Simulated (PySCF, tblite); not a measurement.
# C₃H₅NO: changes of charge, part 2 of 3

tblite 0.8.0 and PySCF 2.14.0. Atoms count from 0. Earlier steps stand in the parts before.

## (10) Relaxing the molecule at PBE0-D3(BJ)/ma-def2-SVP

This step treats C3H5NO+ (doublet), labelled `[CH2][CH+]C(N)=O` (the label fixes atoms and charge, not where charge and spin sit).

Job settings and geometry (Å):

```
{"job": {"xc": "PBE0", "basis": "ma-def2-SVP", "d3": "d3bj", "grid": 1, "kind": "geom"}, "charge": 1, "multiplicity": 2}
C     -1.625640    -0.377516     0.473429
C     -0.689302    -0.093212    -0.394345
C      0.634740     0.627089    -0.001803
N      1.742637    -0.035308    -0.214927
O      0.421396     1.726257     0.429107
H     -1.639549    -0.040280     1.503406
H     -2.459569    -1.024573     0.211453
H     -0.728941    -0.240153    -1.469036
H      1.764319    -0.970791    -0.595998
H      2.630505     0.396196     0.024062
```

Output:

```text
step   0  E = -246.49855302  max force = 0.061290
step   1  E = -246.50600507  max force = 0.010865
step   2  E = -246.50710231  max force = 0.002875
step   3  E = -246.50720751  max force = 0.001602
step   4  E = -246.50722220  max force = 0.000949
step   5  E = -246.50722332  max force = 0.000477
step   6  E = -246.50722591  max force = 0.000295
optimisation converged
```

Wall time 45 s (1 thread of Arm Neoverse V1, shared host); peak memory 0.45 GiB.

The steps of the relaxation:

```
step  energy from step 0 (eV)  largest force component (eV/Å)
   0                   0.0000                          3.1517
   1                  -0.2028                          0.5587
   2                  -0.2326                          0.1478
   3                  -0.2355                          0.0824
   4                  -0.2359                          0.0488
   5                  -0.2359                          0.0245
   6                  -0.2360                          0.0152
```

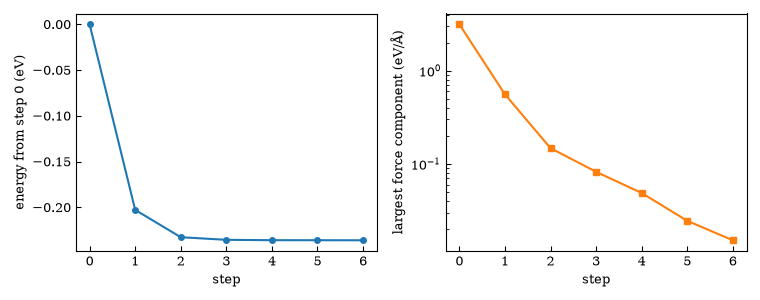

Energy and largest force along the relaxation.

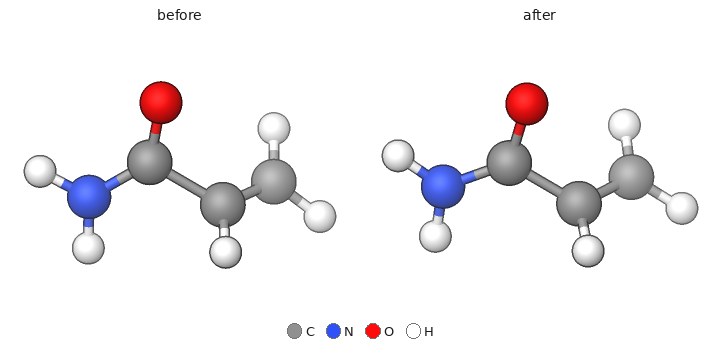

Before and after, at one scale.

Distances of close pairs at the start and the end, largest changes first:

```
 bond  before (Å)  after (Å)  change (Å)
C1–C2       1.558      1.485      -0.073
C0–C1       1.308      1.356      +0.048
C2–O4       1.200      1.242      +0.042
C1–H7       1.085      1.098      +0.013
C0–H5       1.084      1.095      +0.011
C0–H6       1.088      1.095      +0.008
N3–H8       1.010      1.016      +0.006
N3–H9       1.016      1.019      +0.003
```

The next job starts from the end point, and lists it.

```
                         at the end point                 value
  point group (found at 0.08 Å tolerance)                    C1
rotational constants (GHz, main isotopes)  10.449, 4.140, 3.285
                                     ⟨S²⟩                 0.764
```

## (11) Harmonic vibrations (C3H5NO+ (doublet), [CH2][CH+]C(N)=O): PBE0-D3(BJ)/ma-def2-SVP

Job settings and geometry (Å):

```
{"job": {"xc": "PBE0", "basis": "ma-def2-SVP", "d3": "d3bj", "grid": 2, "kind": "hessian"}, "charge": 1, "multiplicity": 2}
C     -1.631399    -0.403355     0.477772
C     -0.669469    -0.154353    -0.445340
C      0.594219     0.517306    -0.050027
N      1.800777     0.025558    -0.149154
O      0.264987     1.652556     0.330219
H     -1.517576    -0.114235     1.527652
H     -2.546529    -0.930093     0.187558
H     -0.823607    -0.293654    -1.523881
H      1.948351    -0.926217    -0.473626
H      2.615234     0.587435     0.094335
```

Output:

```text
coarse grid: 8512 points
cycle   1  E = -246.3304028495  dE =  1.061e+00  |g| = 5.231e-01  |ddm| = 2.581e+00
cycle   2  E = -245.1435114671  dE =  1.187e+00  |g| = 1.642e+00  |ddm| = 2.442e+00
cycle   3  E = -246.4568215271  dE = -1.313e+00  |g| = 1.388e-01  |ddm| = 1.988e+00
cycle   4  E = -246.4578533761  dE = -1.032e-03  |g| = 1.600e-01  |ddm| = 3.151e-01
cycle   5  E = -246.4686263991  dE = -1.077e-02  |g| = 6.631e-02  |ddm| = 1.422e-01
cycle   6  E = -246.4700476452  dE = -1.421e-03  |g| = 4.473e-02  |ddm| = 6.311e-02
cycle   7  E = -246.4712420355  dE = -1.194e-03  |g| = 1.401e-02  |ddm| = 9.947e-02
cycle   8  E = -246.4713715450  dE = -1.295e-04  |g| = 2.431e-03  |ddm| = 3.608e-02
cycle   9  E = -246.4713755530  dE = -4.008e-06  |g| = 1.445e-03  |ddm| = 5.393e-03
final grid: 82688 points
cycle  10  E = -246.5072044681  dE = -1.463e-05  |g| = 6.272e-03  |ddm| = 2.424e-02
cycle  11  E = -246.5071496414  dE =  5.483e-05  |g| = 1.320e-02  |ddm| = 1.723e-02
cycle  12  E = -246.5072209882  dE = -7.135e-05  |g| = 1.992e-03  |ddm| = 1.346e-02
cycle  13  E = -246.5072230199  dE = -2.032e-06  |g| = 6.005e-04  |ddm| = 2.802e-03
cycle  14  E = -246.5072232547  dE = -2.348e-07  |g| = 3.259e-04  |ddm| = 8.100e-04
cycle  15  E = -246.5072234324  dE = -1.777e-07  |g| = 1.388e-04  |ddm| = 1.289e-03
cycle  16  E = -246.5072234594  dE = -2.700e-08  |g| = 5.423e-05  |ddm| = 5.065e-04
cycle  17  E = -246.5072234637  dE = -4.270e-09  |g| = 2.600e-05  |ddm| = 1.862e-04
cycle  18  E = -246.5072234647  dE = -9.652e-10  |g| = 1.875e-05  |ddm| = 7.305e-05
cycle  19  E = -246.5072234651  dE = -4.568e-10  |g| = 7.922e-06  |ddm| = 5.294e-05
cycle  20  E = -246.5072234653  dE = -1.695e-10  |g| = 2.472e-06  |ddm| = 4.468e-05
cycle  21  E = -246.5072234653  dE = -1.398e-11  |g| = 1.781e-06  |ddm| = 1.139e-05
converged SCF energy = -246.5072234653

mode    cm-1
  1      98.2
  2     260.7
  3     319.7
  4     477.6
  5     595.7
  6     614.8
  7     644.4
  8     736.3
  9     842.6
 10     906.4
 11    1026.7
 12    1058.1
 13    1103.9
 14    1264.9
 15    1378.9
 16    1443.8
 17    1578.0
 18    1597.6
 19    1778.5
 20    3170.0
 21    3189.1
 22    3288.1
 23    3561.8
 24    3691.8
ZPE 207.119  H(298)-E 223.966  G(298)-E 131.227 kJ/mol  S 311.05 J/(mol K)
```

Run time: 5 min. Hardware: 1 thread of Arm Neoverse V1, shared host; peak memory 1.9 GiB.

Zero-point energy 207.12 kJ/mol (xTB gave 191.85).

## (12) Single point (C3H5NO): wB97X-D3(BJ)/ma-def2-TZVP

Geometry: PBE0-D3(BJ)/ma-def2-SVP, that of another charge or spin state.

The job, as its differences from that of step 11:

```diff
@@ -1,2 +1,2 @@
-{"job": {"xc": "PBE0", "basis": "ma-def2-SVP", "d3": "d3bj", "grid": 2, "kind": "hessian"}, "charge": 1, "multiplicity": 2}
+{"job": {"kind": "sp", "xc": "wB97X", "basis": "ma-def2-TZVP", "d3": "d3bj", "grid": 2}, "charge": 0, "multiplicity": 1}
 C     -1.631399    -0.403355     0.477772
```

Output:

```text
coarse grid: 8512 points
cycle   1  E = -247.2923797013  dE =  9.309e-01  |g| = 9.041e-01  |ddm| = 2.326e+00
cycle   2  E = -247.0951040274  dE =  1.973e-01  |g| = 1.430e+00  |ddm| = 2.391e+00
cycle   3  E = -247.4647282198  dE = -3.696e-01  |g| = 7.315e-02  |ddm| = 1.637e+00
cycle   4  E = -247.4658064240  dE = -1.078e-03  |g| = 4.325e-02  |ddm| = 1.073e-01
cycle   5  E = -247.4662020632  dE = -3.956e-04  |g| = 9.151e-03  |ddm| = 4.864e-02
cycle   6  E = -247.4662354619  dE = -3.340e-05  |g| = 3.650e-03  |ddm| = 2.508e-02
cycle   7  E = -247.4662421055  dE = -6.644e-06  |g| = 1.450e-03  |ddm| = 1.281e-02
final grid: 82688 points
cycle   8  E = -247.4545210437  dE = -3.516e-05  |g| = 5.162e-03  |ddm| = 3.596e-02
cycle   9  E = -247.4545185269  dE =  2.517e-06  |g| = 6.755e-03  |ddm| = 6.404e-03
cycle  10  E = -247.4545262035  dE = -7.677e-06  |g| = 5.175e-04  |ddm| = 4.383e-03
cycle  11  E = -247.4545262871  dE = -8.361e-08  |g| = 2.318e-04  |ddm| = 8.814e-04
cycle  12  E = -247.4545263096  dE = -2.254e-08  |g| = 6.414e-05  |ddm| = 6.006e-04
cycle  13  E = -247.4545263123  dE = -2.737e-09  |g| = 2.950e-05  |ddm| = 2.770e-04
converged SCF energy = -247.4545263123
```

It took 9 s on 1 thread of Arm Neoverse V1, shared host; peak memory 0.67 GiB.

## (13) Single point (C₃H₅NO+ (doublet), [CH2][CH+]C(N)=O): wB97X-D3(BJ)/ma-def2-TZVP

Geometry: PBE0-D3(BJ)/ma-def2-SVP.

The job, as its differences from that of step 12:

```diff
@@ -1,2 +1,2 @@
-{"job": {"kind": "sp", "xc": "wB97X", "basis": "ma-def2-TZVP", "d3": "d3bj", "grid": 2}, "charge": 0, "multiplicity": 1}
+{"job": {"kind": "sp", "xc": "wB97X", "basis": "ma-def2-TZVP", "d3": "d3bj", "grid": 2}, "charge": 1, "multiplicity": 2}
 C     -1.631399    -0.403355     0.477772
```

Output:

```text
final grid: 82688 points
cycle   1  E = -247.0631394577  dE =  2.997e-03  |g| = 4.450e-01  |ddm| = 5.356e-01
cycle   2  E = -246.9807985002  dE =  8.234e-02  |g| = 6.402e-01  |ddm| = 5.866e-01
cycle   3  E = -247.1304265529  dE = -1.496e-01  |g| = 5.186e-02  |ddm| = 3.867e-01
cycle   4  E = -247.1319101302  dE = -1.484e-03  |g| = 1.837e-02  |ddm| = 4.163e-02
cycle   5  E = -247.1323044429  dE = -3.943e-04  |g| = 1.140e-02  |ddm| = 2.250e-02
cycle   6  E = -247.1325118212  dE = -2.074e-04  |g| = 8.052e-03  |ddm| = 1.565e-02
cycle   7  E = -247.1327449473  dE = -2.331e-04  |g| = 3.459e-03  |ddm| = 2.979e-02
cycle   8  E = -247.1328059188  dE = -6.097e-05  |g| = 1.821e-03  |ddm| = 1.841e-02
cycle   9  E = -247.1328150102  dE = -9.091e-06  |g| = 9.419e-04  |ddm| = 6.037e-03
cycle  10  E = -247.1328182314  dE = -3.221e-06  |g| = 4.612e-04  |ddm| = 3.296e-03
cycle  11  E = -247.1328195480  dE = -1.317e-06  |g| = 2.478e-04  |ddm| = 2.222e-03
cycle  12  E = -247.1328197944  dE = -2.464e-07  |g| = 2.035e-04  |ddm| = 7.975e-04
cycle  13  E = -247.1328199248  dE = -1.304e-07  |g| = 8.093e-05  |ddm| = 1.088e-03
cycle  14  E = -247.1328199460  dE = -2.118e-08  |g| = 3.706e-05  |ddm| = 2.585e-04
cycle  15  E = -247.1328199515  dE = -5.580e-09  |g| = 2.341e-05  |ddm| = 1.159e-04
converged SCF energy = -247.1328199515
```

It took 26 s on 1 thread of Arm Neoverse V1, shared host; peak memory 0.78 GiB.

## (14) Single point (C3H5NO): wB97X-D3(BJ)/ma-def2-TZVP in dichloromethane

Geometry: PBE0-D3(BJ)/ma-def2-SVP.

Job settings and geometry (Å):

```
{"job": {"kind": "sp", "xc": "wB97X", "basis": "ma-def2-TZVP", "d3": "d3bj", "grid": 2, "solvent": "dichloromethane"}, "charge": 0, "multiplicity": 1}
C     -1.767659    -0.198855     0.373644
C     -0.567650    -0.403904    -0.172236
C      0.599807     0.446725     0.208408
N      1.758026     0.146780    -0.443075
O      0.530665     1.339352     1.032406
H     -1.898402     0.601814     1.107961
H     -2.631738    -0.811765     0.106672
H     -0.414745    -1.199110    -0.910003
H      1.822817    -0.597055    -1.122019
H      2.584982     0.686874    -0.225035
```

Output:

```text
final grid: 82688 points
cycle   1  E = -247.4943765272  dE = -1.667e-03  |g| = 3.900e-02  |ddm| = 2.955e-01
cycle   2  E = -247.4944161775  dE = -3.965e-05  |g| = 4.482e-02  |ddm| = 1.059e-01
cycle   3  E = -247.4947567498  dE = -3.406e-04  |g| = 5.349e-03  |ddm| = 2.778e-02
cycle   4  E = -247.4947732584  dE = -1.651e-05  |g| = 1.956e-03  |ddm| = 2.301e-02
cycle   5  E = -247.4947756021  dE = -2.344e-06  |g| = 6.130e-04  |ddm| = 6.823e-03
cycle   6  E = -247.4947758327  dE = -2.306e-07  |g| = 2.525e-04  |ddm| = 1.422e-03
cycle   7  E = -247.4947758663  dE = -3.368e-08  |g| = 9.787e-05  |ddm| = 8.864e-04
cycle   8  E = -247.4947758706  dE = -4.303e-09  |g| = 1.568e-05  |ddm| = 3.363e-04
converged SCF energy = -247.4947758706
```

It took 8.8 s on 1 thread of Arm Neoverse V1, shared host; peak memory 0.75 GiB.

## (15) Single point (C3H5NO+ (doublet), [CH2][CH+]C(N)=O): wB97X-D3(BJ)/ma-def2-TZVP in dichloromethane

Geometry: PBE0-D3(BJ)/ma-def2-SVP.

Job settings and geometry (Å):

```
{"job": {"kind": "sp", "xc": "wB97X", "basis": "ma-def2-TZVP", "d3": "d3bj", "grid": 2, "solvent": "dichloromethane"}, "charge": 1, "multiplicity": 2}
C     -1.631399    -0.403355     0.477772
C     -0.669469    -0.154353    -0.445340
C      0.594219     0.517306    -0.050027
N      1.800777     0.025558    -0.149154
O      0.264987     1.652556     0.330219
H     -1.517576    -0.114235     1.527652
H     -2.546529    -0.930093     0.187558
H     -0.823607    -0.293654    -1.523881
H      1.948351    -0.926217    -0.473626
H      2.615234     0.587435     0.094335
```

Output:

```text
final grid: 82688 points
cycle   1  E = -247.2222685400  dE = -8.130e-04  |g| = 2.640e-02  |ddm| = 1.494e-01
cycle   2  E = -247.2221896610  dE =  7.888e-05  |g| = 3.218e-02  |ddm| = 3.857e-02
cycle   3  E = -247.2225662492  dE = -3.766e-04  |g| = 3.533e-03  |ddm| = 1.618e-02
cycle   4  E = -247.2225817528  dE = -1.550e-05  |g| = 1.853e-03  |ddm| = 8.333e-03
cycle   5  E = -247.2225884667  dE = -6.714e-06  |g| = 1.335e-03  |ddm| = 3.414e-03
cycle   6  E = -247.2225937695  dE = -5.303e-06  |g| = 8.600e-04  |ddm| = 3.000e-03
cycle   7  E = -247.2225997150  dE = -5.945e-06  |g| = 3.657e-04  |ddm| = 5.469e-03
cycle   8  E = -247.2226007532  dE = -1.038e-06  |g| = 2.227e-04  |ddm| = 2.135e-03
cycle   9  E = -247.2226009796  dE = -2.264e-07  |g| = 6.961e-05  |ddm| = 1.206e-03
cycle  10  E = -247.2226009996  dE = -1.995e-08  |g| = 4.777e-05  |ddm| = 2.583e-04
cycle  11  E = -247.2226010083  dE = -8.746e-09  |g| = 3.511e-05  |ddm| = 1.112e-04
converged SCF energy = -247.2226010083
```

Run time: 17 s. Hardware: 1 thread of Arm Neoverse V1, shared host; peak memory 0.76 GiB.

## (16) Single point (C₃H₅NO− (doublet)): wB97X-D3(BJ)/ma-def2-TZVP

Geometry: PBE0-D3(BJ)/ma-def2-SVP, that of another charge or spin state.

Job settings and geometry (Å):

```
{"job": {"kind": "sp", "xc": "wB97X", "basis": "ma-def2-TZVP", "d3": "d3bj", "grid": 2}, "charge": -1, "multiplicity": 2}
C     -1.767659    -0.198855     0.373644
C     -0.567650    -0.403904    -0.172236
C      0.599807     0.446725     0.208408
N      1.758026     0.146780    -0.443075
O      0.530665     1.339352     1.032406
H     -1.898402     0.601814     1.107961
H     -2.631738    -0.811765     0.106672
H     -0.414745    -1.199110    -0.910003
H      1.822817    -0.597055    -1.122019
H      2.584982     0.686874    -0.225035
```

Output:

```text
final grid: 82688 points
cycle   1  E = -247.4379156414  dE = -1.202e-02  |g| = 1.663e-01  |ddm| = 2.295e+01
cycle   2  E = -247.4426314953  dE = -4.716e-03  |g| = 1.418e-01  |ddm| = 1.761e+01
cycle   3  E = -247.4524700114  dE = -9.839e-03  |g| = 1.255e-02  |ddm| = 4.141e+00
cycle   4  E = -247.4526117160  dE = -1.417e-04  |g| = 6.563e-03  |ddm| = 1.622e+00
cycle   5  E = -247.4527624971  dE = -1.508e-04  |g| = 3.621e-03  |ddm| = 3.173e+00
cycle   6  E = -247.4528367972  dE = -7.430e-05  |g| = 2.456e-03  |ddm| = 2.601e+00
cycle   7  E = -247.4528857464  dE = -4.895e-05  |g| = 1.595e-03  |ddm| = 2.374e+00
cycle   8  E = -247.4529278063  dE = -4.206e-05  |g| = 1.192e-03  |ddm| = 2.525e+00
cycle   9  E = -247.4529610810  dE = -3.327e-05  |g| = 9.924e-04  |ddm| = 2.236e+00
cycle  10  E = -247.4529904528  dE = -2.937e-05  |g| = 8.348e-04  |ddm| = 2.143e+00
cycle  11  E = -247.4530242190  dE = -3.377e-05  |g| = 5.828e-04  |ddm| = 2.700e+00
cycle  12  E = -247.4530453434  dE = -2.112e-05  |g| = 4.368e-04  |ddm| = 2.014e+00
cycle  13  E = -247.4530496472  dE = -4.304e-06  |g| = 3.535e-04  |ddm| = 4.956e-01
cycle  14  E = -247.4530549578  dE = -5.311e-06  |g| = 2.314e-04  |ddm| = 9.584e-01
cycle  15  E = -247.4530554867  dE = -5.288e-07  |g| = 1.246e-04  |ddm| = 1.672e-01
cycle  16  E = -247.4530556225  dE = -1.358e-07  |g| = 8.864e-05  |ddm| = 8.857e-02
cycle  17  E = -247.4530557366  dE = -1.141e-07  |g| = 6.018e-05  |ddm| = 6.870e-02
cycle  18  E = -247.4530557866  dE = -5.003e-08  |g| = 3.928e-05  |ddm| = 3.960e-02
cycle  19  E = -247.4530558086  dE = -2.193e-08  |g| = 2.141e-05  |ddm| = 2.892e-02
cycle  20  E = -247.4530558131  dE = -4.593e-09  |g| = 1.403e-05  |ddm| = 1.521e-02
converged SCF energy = -247.4530558131
```

It took 29 s on 1 thread of Arm Neoverse V1, shared host; peak memory 0.76 GiB.

## (17) Optimising the geometry with GFN2-xTB

This step treats C₃H₅NO− (doublet), labelled `[CH2]/C=C(/N)[O-]` (the label fixes atoms and charge, not where charge and spin sit).

Job settings and geometry (Å):

```
{"job": {"kind": "relax", "xc": "GFN2-xTB", "basis": "xTB"}, "charge": -1, "multiplicity": 2}
C     -1.751400    -0.205000     0.368400
C     -0.578400    -0.395200    -0.195300
C      0.617300     0.439100     0.211600
N      1.755500     0.161400    -0.463700
O      0.527400     1.335500     1.043700
H     -1.909400     0.600100     1.099200
H     -2.631300    -0.805900     0.095700
H     -0.403300    -1.190100    -0.905000
H      1.831800    -0.603900    -1.123200
H      2.575600     0.684200    -0.219700
```

Output:

```text
step      E/eV     max force
  0    -436.72761    6.214
  1    -437.03918    3.858
  2    -437.24309    0.708
  3    -437.25398    0.394
  4    -437.26043    0.295
  5    -437.27712    0.350
  6    -437.28628    0.382
  7    -437.30836    0.535
  8    -437.32486    0.494
  9    -437.34751    0.508
 10    -437.36872    0.566
 11    -437.38818    0.452
 12    -437.40264    0.411
 13    -437.41275    0.369
 14    -437.41980    0.230
 15    -437.42503    0.134
 16    -437.42702    0.146
 17    -437.42814    0.111
 18    -437.42930    0.126
 19    -437.43087    0.130
 20    -437.43275    0.151
 21    -437.43486    0.174
 22    -437.43680    0.126
 23    -437.43815    0.132
 24    -437.43895    0.104
 25    -437.43955    0.081
 26    -437.44014    0.080
 27    -437.44076    0.091
 28    -437.44140    0.107
 29    -437.44208    0.092
 30    -437.44277    0.078
 31    -437.44336    0.072
 32    -437.44379    0.057
 33    -437.44409    0.052
 34    -437.44434    0.050
 35    -437.44456    0.038
 36    -437.44472    0.036
 37    -437.44484    0.036
 38    -437.44503    0.042
 39    -437.44535    0.055
 40    -437.44573    0.059
 41    -437.44600    0.040
 42    -437.44613    0.035
 43    -437.44621    0.038
 44    -437.44632    0.037
 45    -437.44644    0.030
 46    -437.44651    0.018
 47    -437.44653    0.013
 48    -437.44654    0.011
 49    -437.44656    0.011
 50    -437.44658    0.014
 51    -437.44661    0.019
 52    -437.44665    0.018
 53    -437.44668    0.018
 54    -437.44672    0.022
 55    -437.44677    0.023
 56    -437.44682    0.017
 57    -437.44686    0.012
 58    -437.44687    0.009
```

Step by step: (not every step is listed)

```
step  energy from step 0 (eV)  largest force (eV/Å)
   0                   0.0000                6.2144
   1                  -0.3116                3.8576
   2                  -0.5155                0.7081
   3                  -0.5264                0.3944
   4                  -0.5328                0.2946
   5                  -0.5495                0.3496
   6                  -0.5587                0.3822
   7                  -0.5807                0.5352
   8                  -0.5972                0.4944
  12                  -0.6750                0.4114
  16                  -0.6994                0.1461
  20                  -0.7051                0.1512
  24                  -0.7113                0.1038
  28                  -0.7138                0.1067
  32                  -0.7162                0.0570
  36                  -0.7171                0.0362
  40                  -0.7181                0.0585
  44                  -0.7187                0.0375
  48                  -0.7189                0.0110
  52                  -0.7190                0.0177
  53                  -0.7191                0.0177
  54                  -0.7191                0.0221
  55                  -0.7192                0.0230
  56                  -0.7192                0.0171
  57                  -0.7192                0.0118
  58                  -0.7193                0.0090
```

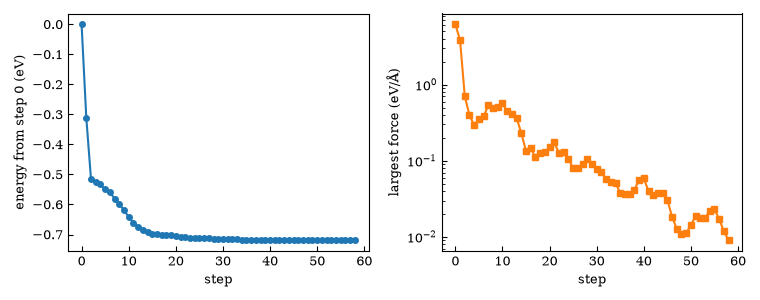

Energy and force, step by step.

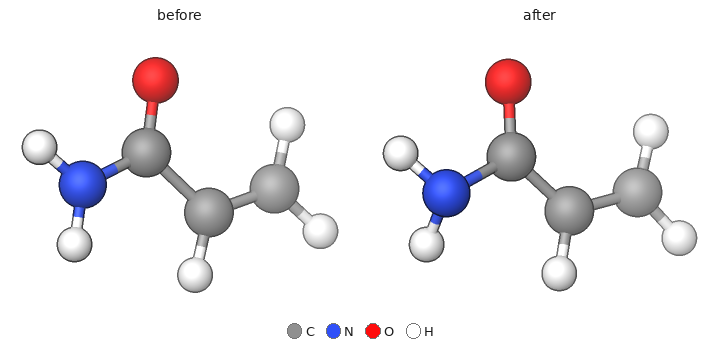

Before and after, at one scale.

Distances of close pairs at the start and the end, largest changes first:

```
 bond  before (Å)  after (Å)  change (Å)
C1–C2       1.514      1.398      -0.116
C2–N3       1.352      1.466      +0.114
C0–C1       1.315      1.387      +0.072
C2–O4       1.226      1.262      +0.036
C0–H5       1.099      1.075      -0.023
C0–H6       1.100      1.081      -0.019
N3–H9       1.003      1.016      +0.013
C1–H7       1.080      1.090      +0.010
```

The next job starts from the end point, and lists it.

## (18) Infrared spectrum with GFN2-xTB

Job settings and geometry (Å):

```
{"job": {"kind": "ir", "xc": "GFN2-xTB", "basis": "xTB"}, "charge": -1, "multiplicity": 2}
C     -1.805010    -0.228990     0.399656
C     -0.554514    -0.287816    -0.198551
C      0.560246     0.485919     0.137505
N      1.745686     0.224709    -0.685359
O      0.672335     1.373793     1.027521
H     -2.004141     0.468879     1.193151
H     -2.615570    -0.867897     0.079156
H     -0.414106    -1.005841    -1.006465
H      1.896601    -0.771215    -0.816905
H      2.552342     0.628625    -0.218041
```

Output:

```text
mode    cm-1     km/mol
  1     189.8      2.09
  2     218.8     26.82
  3     232.5      6.00
  4     389.6     14.43
  5     437.4      5.15
  6     439.4     19.96
  7     543.6     18.02
  8     573.8      7.51
  9     811.9    194.26
 10     828.5     15.83
 11     877.2    125.45
 12    1033.6     76.89
 13    1042.3      7.85
 14    1161.7    138.86
 15    1266.3     57.00
 16    1390.3     54.42
 17    1492.4    135.40
 18    1529.8     16.37
 19    1670.6    239.02
 20    2939.6    167.76
 21    3029.7    200.21
 22    3108.6    111.75
 23    3331.1     69.69
 24    3389.4     32.01
ZPE 190.972  H(298)-E 209.227  G(298)-E 114.293 kJ/mol  S 318.41 J/(mol K)
```

Which atoms move in the most intense modes:

```
cm⁻¹  km/mol                               atoms
 812   194.3                    N3 29 %, C2 10 %
 877   125.5           H9 35 %, H8 22 %, N3 11 %
1162   138.9  C2 40 %, H7 19 %, O4 17 %, H9 12 %
1492   135.4  C0 24 %, C1 17 %, H5 17 %, H6 15 %
1671   239.0           C2 54 %, C1 24 %, O4 15 %
2940   167.8                             H7 91 %
3030   200.2                             H6 91 %
3109   111.8                             H5 92 %
```

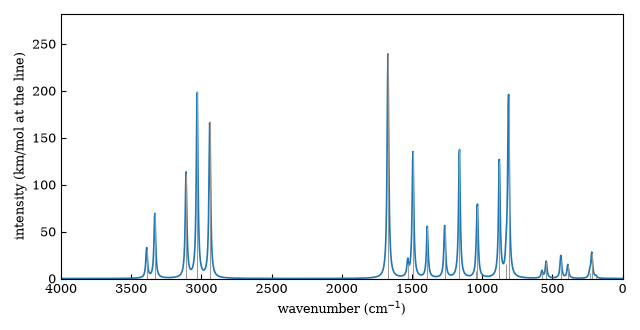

The infrared spectrum from these modes, unscaled. Lines are broadened to a width of 14 cm⁻¹ (Lorentzian).

(Part 2 of 3 ends here.)
